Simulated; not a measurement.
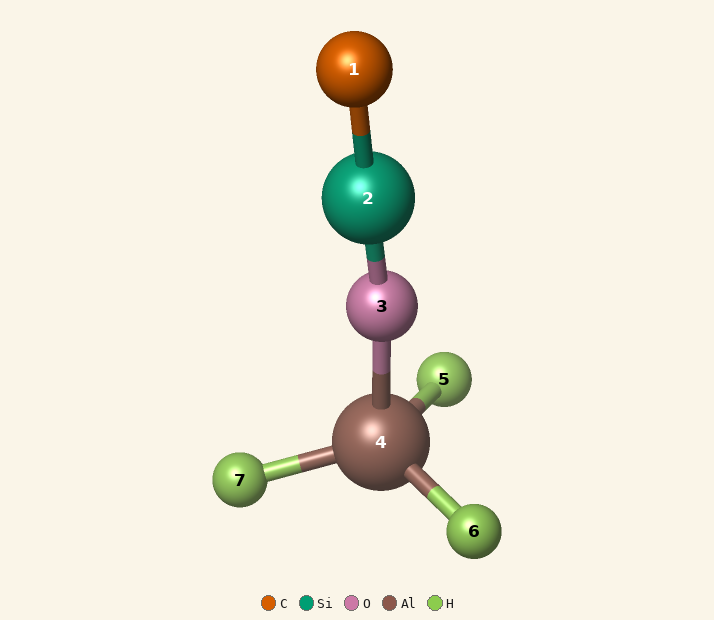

Computed geometry: PBE0-D4/def2-TZVP optimisation. No frequency run is at hand to confirm it as a minimum.

List the bonds and their lengths.

```json
{"bond": "C1–Si2", "length (Å)": "1.811"}
{"bond": "Si2–O3", "length (Å)": "1.525"}
{"bond": "O3–Al4", "length (Å)": "1.889"}
{"bond": "Al4–H5", "length (Å)": "1.616"}
{"bond": "Al4–H6", "length (Å)": "1.616"}
{"bond": "Al4–H7", "length (Å)": "1.594"}
```

The PBE0-D4/def2-TZVP run behind this (7 atoms in its input) took 3.5 min on 2 threads of Arm Neoverse V2. The host was shared, so the time is rough. The program was a development build.
